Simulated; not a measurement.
**Cl2H4W: reaction (reductive elimination)**

Aim: the minimum-energy path and barrier of the reaction (reductive elimination). The ends are relaxed first, then joined by a nudged elastic band. Meant to form: Cl2–H3; to break: W1–Cl2, W1–H3. The start is a guess near the saddle point, from which both ends are pulled out.

Method: RKS PBE/def2-SVP.

1 further run of the same task is left out (it didn't finish).

## (1) The structure to begin with

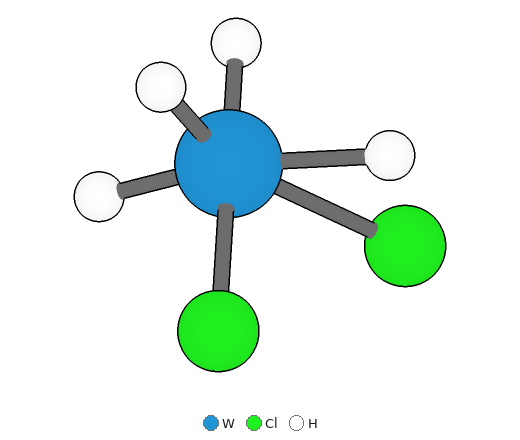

Start, viewed from a chosen angle; tungsten blue, chlorine green, hydrogen white.

As a file:

```xyz
7

W     0.0000    0.0000    0.0000
Cl    1.1194    0.0000    2.3356
H     1.8219    0.0000    0.6057
Cl    0.0000    2.3900    0.0000
H    -1.7200    0.0000    0.0000
H     0.0000   -1.7200    0.0000
H     0.0000    0.0000   -1.7200
```

## (2) A restrained relaxation towards end A

Springs on the bonds that form and break draw the guess towards this end; the thresholds are loose.

Contents of input.yaml:

```yaml
crystal:
  periodic: [false, false, false]
  atoms:
    - { symbol: W, position_ang: [0.0, 0.0, 0.0] }
    - { symbol: Cl, position_ang: [1.1194, 0.0, 2.3356] }
    - { symbol: H, position_ang: [1.8219, 0.0, 0.6057] }
    - { symbol: Cl, position_ang: [0.0, 2.39, 0.0] }
    - { symbol: H, position_ang: [-1.72, 0.0, 0.0] }
    - { symbol: H, position_ang: [0.0, -1.72, 0.0] }
    - { symbol: H, position_ang: [0.0, 0.0, -1.72] }
basis:
  gaussian: { orbitals: def2-SVP }
hamiltonian:
  xc: pbe
relax:
  f_tol: 0.15
  max_steps: 25
  restrain:
    - { distance: [1, 2], at: 2.57, k: 30.0 }
    - { distance: [0, 1], at: 2.39, k: 30.0 }
    - { distance: [0, 2], at: 1.72, k: 30.0 }
```

Command:

```console
$ dft run input.yaml --threads 1 --pin off --max-ram 2048MiB --backend cpu --events-out ev --progress --plain --runs-dir out
```

Standard output:

```text
Warning: RAYON_NUM_THREADS=1 ignored (pool sized by the plan → 1); use --threads N
The last accepted step is kept in <dir> (removed where the run ends without a failure and the disk answers)
Engine: dft, aarch64-unknown-linux-gnu
Functional definition: PBE
  parameter kappa = 0.804
  parameter beta = 0.06672455060314922
  exchange = pbe_x(kappa = kappa, mu = beta*pi^2/3)
  correlation = pbe_c(beta = beta)
929 factors; their error is unknown
mean field evaluation 1: about -26912.6346 eV, gradient 2.3e1 eV
mean field evaluation 2: about -26901.0831 eV, gradient 5.7e1 eV
mean field evaluation 4: about -26909.3364 eV, gradient 3.7e1 eV
mean field evaluation 8: about -26914.7595 eV, gradient 2.1e-1 eV
mean field evaluation 16: about -26914.7635 eV, gradient 4.3e-2 eV
mean field evaluation 32: about -26914.7631 eV, gradient 2.1e-6 eV
mean field evaluation 64: about -26914.5398 eV, gradient 3.9e0 eV
mean field evaluation 96: about -26914.6922 eV, gradient 5.4e-1 eV
mean field -26914.76312638 eV, -989.0993014128 hartree, gradient 2.1e-6 eV, S^2 0.000000; 7 other end points of the search recorded, 0 dependent functions left out
the calculation of the forces begins
reference -26914.76318782 eV, -989.0993036706 hartree; 26, 26 occupied and 62, 62 virtual orbitals, 929 factors
relax step   1: F+E_penalty+E_count = -26914.76312638 eV  Δ(F+E_penalty+E_count) = +0.000e0 eV  max|allowed force component| = 5.296e0 eV/Å  E_restraint = 8.61069463 eV  max|allowed force component, restraints' pulls added| = 2.223e1 eV/Å  Δτ_max = 0.0000 Å  (414 SCF iters, accepted)
  distance Cl 1 - H 2 = 1.8671 Å
  distance W 0 - Cl 1 = 2.5900 Å
  distance W 0 - H 2 = 1.9199 Å
these checks for a lower state are left out or cut short: starts, cluster_reference, orbital_swaps, neighbouring_geometries, increment
929 factors; their error is unknown
mean field -26915.83459725 eV, -989.1386772409 hartree, gradient 1.7e-5 eV, S^2 0.000000; 0 other end points of the search recorded, 0 dependent functions left out
the calculation of the forces begins
reference -26915.83465951 eV, -989.1386795290 hartree; 26, 26 occupied and 62, 62 virtual orbitals, 929 factors
relax step   2: F+E_penalty+E_count = -26915.83459725 eV  Δ(F+E_penalty+E_count) = -1.071e0 eV  max|allowed force component| = 4.162e0 eV/Å  E_restraint = 2.61185491 eV  max|allowed force component, restraints' pulls added| = 1.273e1 eV/Å  Δτ_max = 0.1996 Å  (59 SCF iters, accepted)
  distance Cl 1 - H 2 = 2.1891 Å
  distance W 0 - Cl 1 = 2.5241 Å
  distance W 0 - H 2 = 1.8252 Å
these checks for a lower state are left out or cut short: starts, cluster_reference, orbital_swaps, neighbouring_geometries, increment
929 factors; their error is unknown
mean field -26917.16022605 eV, -989.1873932007 hartree, gradient 2.2e-5 eV, S^2 0.000000; 0 other end points of the search recorded, 0 dependent functions left out
the calculation of the forces begins
reference -26917.16028922 eV, -989.1873955223 hartree; 26, 26 occupied and 62, 62 virtual orbitals, 929 factors
relax step   3: F+E_penalty+E_count = -26917.16022605 eV  Δ(F+E_penalty+E_count) = -1.326e0 eV  max|allowed force component| = 2.951e0 eV/Å  E_restraint = 0.35059454 eV  max|allowed force component, restraints' pulls added| = 4.770e0 eV/Å  Δτ_max = 0.1946 Å  (45 SCF iters, accepted)
  distance Cl 1 - H 2 = 2.4493 Å
  distance W 0 - Cl 1 = 2.3952 Å
  distance W 0 - H 2 = 1.8137 Å
these checks for a lower state are left out or cut short: starts, cluster_reference, orbital_swaps, neighbouring_geometries, increment
929 factors; their error is unknown
mean field evaluation 128: about -26918.4111 eV, gradient 1.4e-5 eV
mean field -26918.41107981 eV, -989.2333612286 hartree, gradient 1.4e-5 eV, S^2 0.000000; 0 other end points of the search recorded, 0 dependent functions left out
the calculation of the forces begins
reference -26918.41114203 eV, -989.2333635150 hartree; 26, 26 occupied and 62, 62 virtual orbitals, 929 factors
relax step   4: F+E_penalty+E_count = -26918.41107981 eV  Δ(F+E_penalty+E_count) = -1.251e0 eV  max|allowed force component| = 1.578e0 eV/Å  E_restraint = 0.08846658 eV  max|allowed force component, restraints' pulls added| = 2.667e0 eV/Å  Δτ_max = 0.1942 Å  (38 SCF iters, accepted)
  distance Cl 1 - H 2 = 2.5715 Å
  distance W 0 - Cl 1 = 2.3394 Å
  distance W 0 - H 2 = 1.7777 Å
these checks for a lower state are left out or cut short: starts, cluster_reference, orbital_swaps, neighbouring_geometries, increment
929 factors; their error is unknown
mean field -26919.24038267 eV, -989.2638375468 hartree, gradient 1.6e-5 eV, S^2 0.000000; 0 other end points of the search recorded, 0 dependent functions left out
the calculation of the forces begins
reference -26919.24044265 eV, -989.2638397510 hartree; 26, 26 occupied and 62, 62 virtual orbitals, 929 factors
relax step   5: F+E_penalty+E_count = -26919.24038267 eV  Δ(F+E_penalty+E_count) = -8.293e-1 eV  max|allowed force component| = 1.273e0 eV/Å  E_restraint = 0.02412196 eV  max|allowed force component, restraints' pulls added| = 1.143e0 eV/Å  Δτ_max = 0.1949 Å  (36 SCF iters, accepted)
  distance Cl 1 - H 2 = 2.5917 Å
  distance W 0 - Cl 1 = 2.3569 Å
  distance W 0 - H 2 = 1.7264 Å
these checks for a lower state are left out or cut short: starts, cluster_reference, orbital_swaps, neighbouring_geometries, increment
929 factors; their error is unknown
mean field -26919.57276984 eV, -989.2760525497 hartree, gradient 1.3e-5 eV, S^2 0.000000; 0 other end points of the search recorded, 0 dependent functions left out
the calculation of the forces begins
reference -26919.57282732 eV, -989.2760546622 hartree; 26, 26 occupied and 62, 62 virtual orbitals, 929 factors
relax step   6: F+E_penalty+E_count = -26919.57276984 eV  Δ(F+E_penalty+E_count) = -3.324e-1 eV  max|allowed force component| = 1.097e0 eV/Å  E_restraint = 0.01001151 eV  max|allowed force component, restraints' pulls added| = 8.949e-1 eV/Å  Δτ_max = 0.1947 Å  (36 SCF iters, accepted)
  distance Cl 1 - H 2 = 2.5873 Å
  distance W 0 - Cl 1 = 2.3740 Å
  distance W 0 - H 2 = 1.7094 Å
these checks for a lower state are left out or cut short: starts, cluster_reference, orbital_swaps, neighbouring_geometries, increment
929 factors; their error is unknown
mean field -26919.62792142 eV, -989.2780793331 hartree, gradient 7.3e-6 eV, S^2 0.000000; 0 other end points of the search recorded, 0 dependent functions left out
the calculation of the forces begins
reference -26919.62797814 eV, -989.2780814174 hartree; 26, 26 occupied and 62, 62 virtual orbitals, 929 factors
relax step   7: F+E_penalty+E_count = -26919.62792142 eV  Δ(F+E_penalty+E_count) = -5.515e-2 eV  max|allowed force component| = 1.030e0 eV/Å  E_restraint = 0.02154210 eV  max|allowed force component, restraints' pulls added| = 3.738e-1 eV/Å  Δτ_max = 0.0977 Å  (38 SCF iters, accepted)
  distance Cl 1 - H 2 = 2.5681 Å
  distance W 0 - Cl 1 = 2.3620 Å
  distance W 0 - H 2 = 1.6945 Å
these checks for a lower state are left out or cut short: starts, cluster_reference, orbital_swaps, neighbouring_geometries, increment
929 factors; their error is unknown
mean field -26919.63994678 eV, -989.2785212568 hartree, gradient 7.1e-6 eV, S^2 0.000000; 0 other end points of the search recorded, 0 dependent functions left out
the calculation of the forces begins
reference -26919.64000344 eV, -989.2785233391 hartree; 26, 26 occupied and 62, 62 virtual orbitals, 929 factors
relax step   8: F+E_penalty+E_count = -26919.63994678 eV  Δ(F+E_penalty+E_count) = -1.203e-2 eV  max|allowed force component| = 1.070e0 eV/Å  E_restraint = 0.02490216 eV  max|allowed force component, restraints' pulls added| = 9.251e-2 eV/Å  Δτ_max = 0.0378 Å  (32 SCF iters, accepted)
  distance Cl 1 - H 2 = 2.5773 Å
  distance W 0 - Cl 1 = 2.3571 Å
  distance W 0 - H 2 = 1.6971 Å
929 factors; their error is unknown
mean field evaluation 160: about -26919.6979 eV, gradient 1.9e-1 eV
mean field -26919.63994678 eV, -989.2785212568 hartree, gradient 1.3e-5 eV, S^2 0.000000; 1 other end points of the search recorded, 0 dependent functions left out
the calculation of the forces begins
reference -26919.64000344 eV, -989.2785233391 hartree; 26, 26 occupied and 62, 62 virtual orbitals, 929 factors
Total energy: -26919.64000344 eV, -989.2785233391 hartree
Atom 0 at    -0.019383     0.393340     0.451896 Å, force     1.070431    -0.493312     0.731433 eV/Å
Atom 1 at     0.889940    -0.373885     2.486684 Å, force    -0.514848     0.317579    -0.631712 eV/Å
Atom 2 at     1.473820    -0.260028    -0.020985 Å, force    -0.489032     0.266001    -0.092251 eV/Å
Atom 3 at     0.014819     2.487914    -0.465433 Å, force    -0.011877     0.022529     0.021265 eV/Å
Atom 4 at    -1.427166    -0.439925     0.012971 Å, force    -0.032862    -0.032582     0.021827 eV/Å
Atom 5 at     0.126124    -1.189488    -0.068172 Å, force     0.003118    -0.070879     0.018070 eV/Å
Atom 6 at     0.163145     0.052071    -1.175660 Å, force    -0.024931    -0.009337    -0.068632 eV/Å
Dipole moment:    -0.135154     0.162392     0.122786 e Å
```

Wall time 46 s (1 thread of Arm Neoverse V2, shared host); peak memory 0.16 GiB.

Step by step:

```csv
step,energy from step 1 (eV),largest force component (eV/Å)
1,0.0000,5.2955
2,-1.0715,4.1620
3,-2.3971,2.9508
4,-3.6480,1.5784
5,-4.4773,1.2730
6,-4.8096,1.0973
7,-4.8648,1.0296
8,-4.8768,1.0704
```

Step 1 is the start. Energies and forces in the table leave out the springs, which the log lists apart; the run stops on the force with the springs' pull added.

After: Bond lengths: W1–Cl2 2.357 Å, W1–H3 1.697 Å, W1–Cl4 2.287 Å, W1–H5 1.694 Å, W1–H6 1.672 Å, W1–H7 1.673 Å. Angles (14 of 15 angles, heavy atoms first): Cl2–W1–Cl4 129.7°, Cl2–W1–H3 77.0°, Cl2–W1–H5 112.6°, Cl2–W1–H6 85.8°, Cl2–W1–H7 137.0°, H3–W1–Cl4 103.2°, Cl4–W1–H5 111.0°, Cl4–W1–H6 137.8°, Cl4–W1–H7 78.2°, H3–W1–H5 118.0°, H3–W1–H6 58.2°, H3–W1–H7 63.5°, H5–W1–H6 61.7°, H5–W1–H7 74.8°.

## (3) Relaxing end A

It starts where the restrained run ended.

Contents of input.yaml:

```yaml
crystal:
  periodic: [false, false, false]
  atoms:
    - { symbol: W, position_ang: [-0.019383, 0.39334, 0.451896] }
    - { symbol: Cl, position_ang: [0.88994, -0.373885, 2.486684] }
    - { symbol: H, position_ang: [1.47382, -0.260028, -0.020985] }
    - { symbol: Cl, position_ang: [0.014819, 2.487914, -0.465433] }
    - { symbol: H, position_ang: [-1.427166, -0.439925, 0.012971] }
    - { symbol: H, position_ang: [0.126124, -1.189488, -0.068172] }
    - { symbol: H, position_ang: [0.163145, 0.052071, -1.17566] }
basis:
  gaussian: { orbitals: def2-SVP }
hamiltonian:
  xc: pbe
relax:
  f_tol: 0.03
  max_steps: 50
```

Command:

```console
$ dft run input.yaml --threads 1 --pin off --max-ram 2048MiB --backend cpu --events-out ev --progress --plain --runs-dir out
```

Standard output, shortened:

```text
Warning: RAYON_NUM_THREADS=1 ignored (pool sized by the plan → 1); use --threads N
[...]
[... 1 set-up line as earlier in the session ...]
[...]
929 factors; their error is unknown
[...]
mean field -26919.63994778 eV, -989.2785212937 hartree, gradient 1.4e-5 eV, S^2 0.000000; 0 other end points of the search recorded, 0 dependent functions left out
[...]
reference -26919.64000467 eV, -989.2785233843 hartree; 26, 26 occupied and 62, 62 virtual orbitals, 929 factors
[...]
Atom 2 at     1.499489    -0.096633    -0.277293 Å, force    -0.001664     0.001863    -0.000738 eV/Å
Atom 3 at     0.057140     2.479044    -0.472574 Å, force     0.002492    -0.000586    -0.002330 eV/Å
Atom 4 at    -1.332405    -0.366232     0.020333 Å, force     0.003698    -0.000926     0.002083 eV/Å
Atom 5 at     0.235258    -1.223776     0.067029 Å, force     0.001831    -0.002877     0.001698 eV/Å
Atom 6 at    -0.002170    -0.047467    -1.130876 Å, force    -0.002258     0.004393    -0.002289 eV/Å
Dipole moment:    -0.059620     0.182957     0.191499 e Å
```

It took 27 s on 1 thread of Arm Neoverse V2, shared host; peak memory 0.12 GiB.

Step by step:

```csv
step,energy from step 1 (eV),largest force component (eV/Å)
1,0.0000,1.0703
2,-0.0629,0.2225
3,-0.0877,0.1408
4x,-0.0611,0.9705
5,-0.1031,0.0913
6,-0.1074,0.1202
7,-0.1078,0.0350
8,-0.1095,0.0044
```

Step 1 is the start. 1 step was tried and not accepted (marked x).

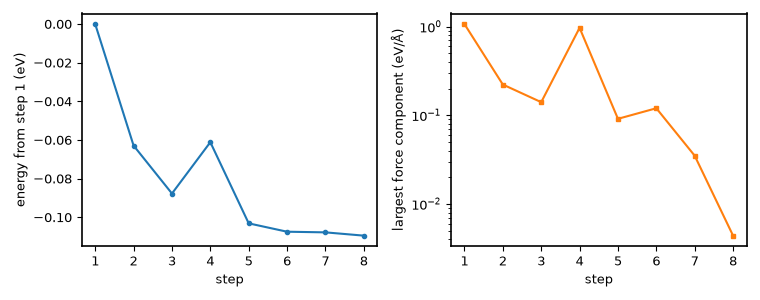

Energy and largest force along the relaxation.

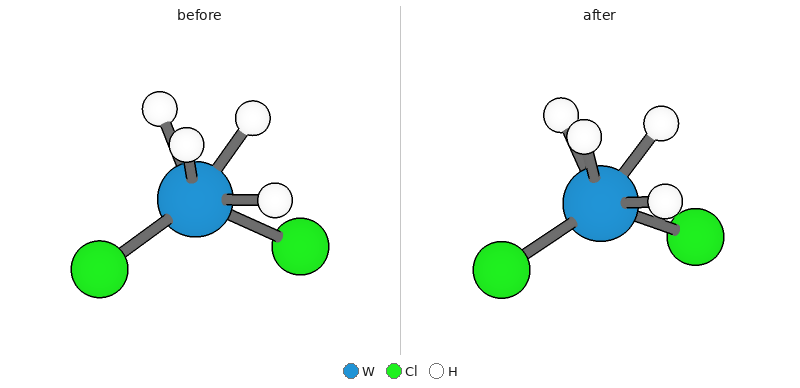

The structure before (left) and after (right), drawn at the same scale.

After: Bond lengths: W1–Cl2 2.293 Å, W1–H3 1.671 Å, W1–Cl4 2.293 Å, W1–H5 1.685 Å, W1–H6 1.678 Å, W1–H7 1.678 Å. Angles (14 of 15 angles, heavy atoms first): Cl2–W1–Cl4 136.1°, Cl2–W1–H3 95.0°, Cl2–W1–H5 106.6°, Cl2–W1–H6 80.6°, Cl2–W1–H7 140.6°, H3–W1–Cl4 95.3°, Cl4–W1–H5 106.3°, Cl4–W1–H6 140.7°, Cl4–W1–H7 80.6°, H3–W1–H5 116.9°, H3–W1–H6 62.1°, H3–W1–H7 62.1°, H5–W1–H6 64.2°, H5–W1–H7 64.2°.

## (4) A restrained relaxation towards end B

Springs on the bonds that form and break draw the guess towards this end; the thresholds are loose.

Contents of input.yaml:

```yaml
crystal:
  periodic: [false, false, false]
  atoms:
    - { symbol: W, position_ang: [0.0, 0.0, 0.0] }
    - { symbol: Cl, position_ang: [1.1194, 0.0, 2.3356] }
    - { symbol: H, position_ang: [1.8219, 0.0, 0.6057] }
    - { symbol: Cl, position_ang: [0.0, 2.39, 0.0] }
    - { symbol: H, position_ang: [-1.72, 0.0, 0.0] }
    - { symbol: H, position_ang: [0.0, -1.72, 0.0] }
    - { symbol: H, position_ang: [0.0, 0.0, -1.72] }
basis:
  gaussian: { orbitals: def2-SVP }
hamiltonian:
  xc: pbe
relax:
  f_tol: 0.15
  max_steps: 25
  restrain:
    - { distance: [1, 2], at: 1.37, k: 30.0 }
    - { distance: [0, 1], at: 3.59, k: 30.0 }
    - { distance: [0, 2], at: 2.92, k: 30.0 }
```

Command:

```console
$ dft run input.yaml --threads 1 --pin off --max-ram 2048MiB --backend cpu --events-out ev --progress --plain --runs-dir out
```

Standard output, shortened:

```text
Warning: RAYON_NUM_THREADS=1 ignored (pool sized by the plan → 1); use --threads N
[...]
[... 1 set-up line as earlier in the session ...]
[...]
929 factors; their error is unknown
[...]
mean field -26914.76312638 eV, -989.0993014128 hartree, gradient 2.1e-6 eV, S^2 0.000000; 7 other end points of the search recorded, 0 dependent functions left out
[...]
reference -26914.76318782 eV, -989.0993036706 hartree; 26, 26 occupied and 62, 62 virtual orbitals, 929 factors
[...]
  distance Cl 1 - H 2 = 1.3510 Å
  distance W 0 - Cl 1 = 3.5887 Å
  distance W 0 - H 2 = 2.9165 Å
[...]
929 factors; their error is unknown
mean field -26916.61928816 eV, -989.1675140999 hartree, gradient 1.6e-5 eV, S^2 0.000000; 0 other end points of the search recorded, 0 dependent functions left out
[...]
reference -26916.61934484 eV, -989.1675161831 hartree; 26, 26 occupied and 62, 62 virtual orbitals, 929 factors
```

(Continued in part 2 of 4.)
